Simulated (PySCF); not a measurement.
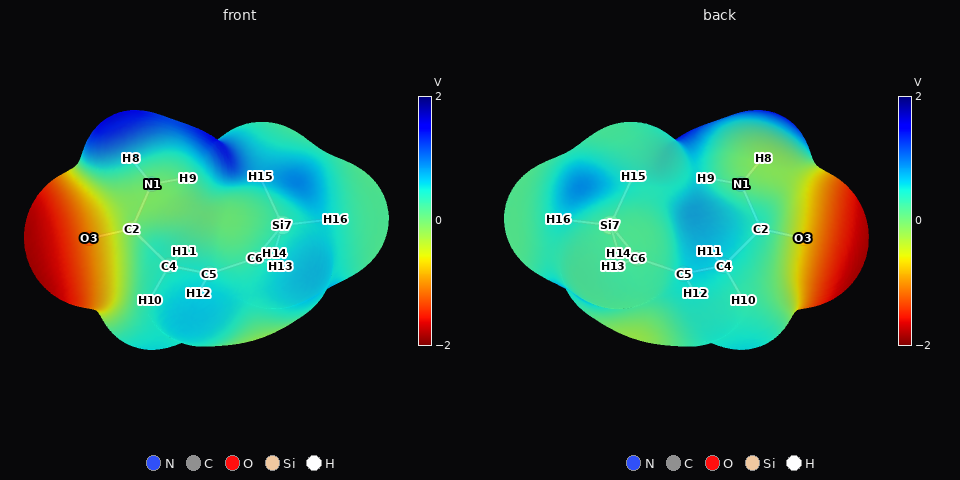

Figure. C4H9NOSi (SMILES NC(=O)C/C=C\[SiH3]). The electrostatic potential painted on the density surface at 0.001 e/bohr³, seen from the front and from behind; the colour scale runs from red (negative) to blue (positive).

Geometry: GFN2-xTB.

Theory: CAM-B3LYP/def2-SVPD, SCF density, gas phase (PySCF 2.14.0).

The calculation's input:

```
{"job": {"kind": "uv", "xc": "CAM-B3LYP", "basis": "def2-SVPD", "nstates": 8, "ntriplets": 3}, "charge": 0, "multiplicity": 1}
N     -1.816272     0.949321     0.414072
C     -1.980987    -0.087932    -0.436505
O     -3.066386    -0.490896    -0.779429
C     -0.658367    -0.687375    -0.915143
C      0.104858    -1.232711     0.246751
C      1.219573    -0.710142     0.747130
Si     2.162928     0.785650     0.098588
H     -2.628397     1.394623     0.806716
H     -0.903436     1.239166     0.716835
H     -0.895327    -1.484400    -1.621760
H     -0.084906     0.089831    -1.422567
H     -0.342072    -2.110821     0.700913
H      1.651865    -1.208058     1.607058
H      2.496016     0.623428    -1.317885
H      1.350324     2.004556     0.252523
H      3.382987     0.934703     0.891294
```

Launched as:

```sh
OMP_NUM_THREADS=1 python probes_run.py task.json out
```

Question: Which sites attract a positive test charge, and which a negative one?

Answer: A positive charge is drawn to the negative regions and a negative charge to the positive ones. The most negative region (about −1.8 V) lies over O3, the most positive (about +1.6 V) over H8 and H9. O3 is a likely acceptor of a hydrogen bond.

Question: What dipole moment does the calculation give?

Answer: Its dipole moment is 3.49 D.

The TDDFT CAM-B3LYP/def2-SVPD run behind this (16 atoms in its input) took 63 s on one thread of Arm Neoverse V1, with a peak memory of 1 GiB. The host was shared with other jobs, which can slow a run.
